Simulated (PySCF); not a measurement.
## A study: CHF3, SMILES `FC(F)F`

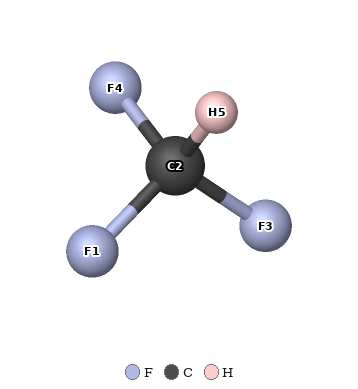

The molecule, with its atoms numbered as below. No frequency check shows the geometry to be a minimum.

Geometry (Å), atoms numbered from 1:

```
F1       0.0107   -1.2435    0.1283
C2      -0.0001   -0.0000   -0.3371
F3      -1.0822    0.6125    0.1283
F4       1.0716    0.6310    0.1282
H5      -0.0008    0.0000   -1.4409
```

## 1. Bonding charge

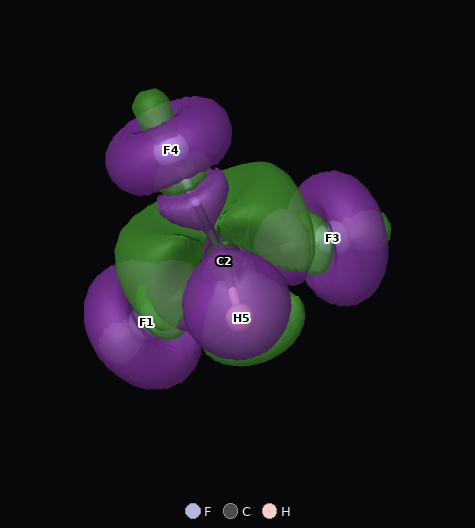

Deformation density (molecule less spherical, spin-averaged free atoms at the same positions), surfaces at ±0.07 e/Å³; purple: gain, green: loss.

Level of theory: PBE/def2-TZVP (PySCF), at a geometry from GFN2-xTB.

> How much density has each bond gained at its critical point, relative to the free atoms?

C2–H5: +0.85 e/Å³ at the bond critical point (bond length 1.10 Å, Mayer order 1.0). C2–F3, F1–C2 and C2–F4: +0.15 e/Å³ at the bond critical point (bond length 1.33 Å, Mayer order 1.2). In all, 1.0 electrons gather in the regions of gain relative to the promolecule. A small or negative value marks a very polar bond, one between electron-rich atoms, whose free-atom densities already overlap strongly, a long bond to a heavier atom, or a closed-shell contact such as a hydrogen bond.

## 2. Local ionisation energy

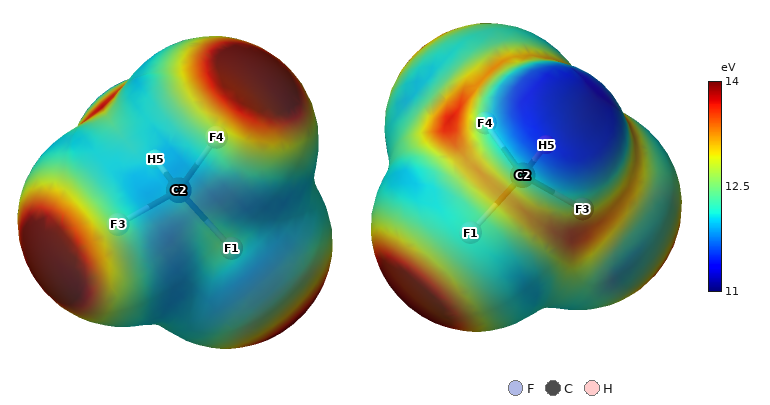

Average local ionisation energy on the surface of electron density 0.001 a.u. (back view left, front view right).

> Where are the most loosely bound electrons on this surface?

The lowest value is 11.2 eV, 1.3 Å from H5. Further minima include 11.7 eV, 1.7 Å from F1, and at like points elsewhere; 12.0 eV, 1.7 Å from F4, and at like points elsewhere. For comparison, the highest occupied orbital lies at −9.4 eV.

## 3. In an electric field

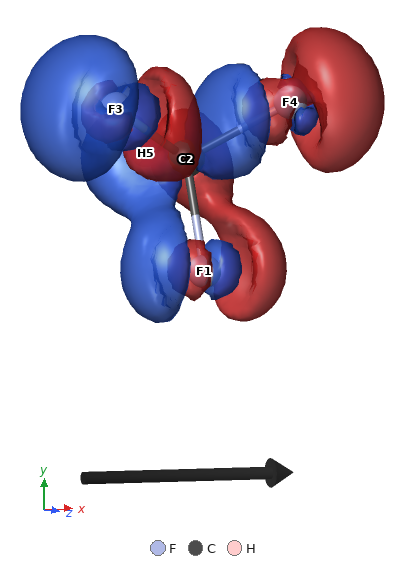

Change of the electron density in a uniform field of 0.21 V/Å along +x (arrow), surfaces at ±0.0015 e/Å³ (blue: gain, red: loss).

PySCF calculation, PBE/def2-TZVP, gas phase; geometry: GFN2-xTB. A basis without diffuse functions makes polarisabilities too small.

> How large is the response?

The induced dipole is 0.17 D (along the field); α along this axis, from the fields in both directions, is 17 bohr³ (2.5 Å³).

> Which atoms gain and lose the most charge?

Electrons gather most on F3 (Hirshfeld charge changes by −0.008 e) and leave F4 most (+0.008 e); 0.020 electrons are displaced in all.

## 4. Removing or adding an electron

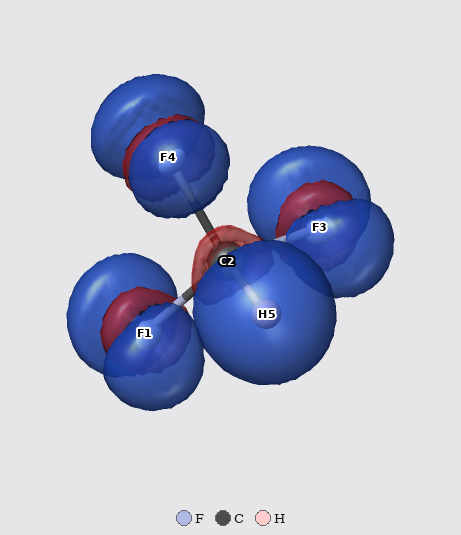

Fukui function f⁻ = ρ(N) − ρ(N−1) at fixed geometry, surfaces at ±0.04 e/Å³ (blue positive, red negative).

Method: PBE/def2-TZVP; geometry: GFN2-xTB; program: PySCF.

> On which atoms does the density change most on removal of an electron?

f⁻ (Hirshfeld-condensed) is largest on F1, F3 and F4 (0.22 each), H5 (0.19) and C2 (0.15); the vertical ionisation energy is 13.63 eV (the stability of the cation's solution wasn't checked). Condensed values hint at sites of electrophilic attack but needn't mark the atom that reacts. Shares this close don't rank the sites. Orbital relaxation makes it negative in places (0.11 e in all).

Run times: 3 timed runs behind this (inputs of 5 atoms) needed 10 to 23 s of wall time each, on one thread of Intel Xeon Platinum 8259CL (Skylake/Cascade Lake). The hosts were shared, so the times are rough.
